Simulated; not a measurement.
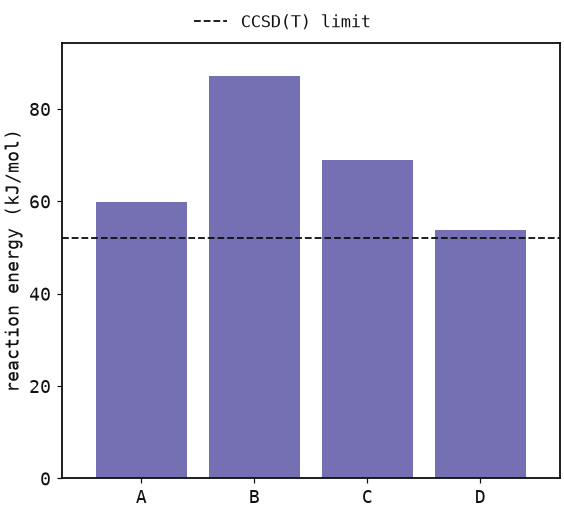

Electronic reaction energy of GaBr₂Cl ([Cl][Ga]([Br])[Br]) + C₂H₇N (CNC) → C₂H₆Br₂GaN (C[N](C)[Ga]([Br])[Br]) + HCl (Cl) (SMILES in brackets) at several levels (functionals in def2-TZVPP unless a basis is named), isolated molecules at PBE0-D4 triple-zeta geometries, minima by their frequencies, no zero-point or thermal terms. The line is frozen-core CCSD(T) at the basis limit (MP2 extrapolated from triple and quadruple zeta, plus CCSD(T) less MP2 in a smaller set). The distance of HF/def2-SVP and MP2/def2-SVP to the limit includes basis error.

Question: The letters stand for B97M-V, HF/def2-SVP, MP2/def2-SVP and PBE-D4. Which is which?

Answer: A: PBE-D4 (59.8 kJ/mol); B: HF/def2-SVP (87.2 kJ/mol); C: B97M-V (68.9 kJ/mol); D: MP2/def2-SVP (53.8 kJ/mol).

Note: no scalar relativity up to krypton; outer-core shells are correlated without core-valence functions, which makes the correlated values less sure; one conformer of each flexible molecule.
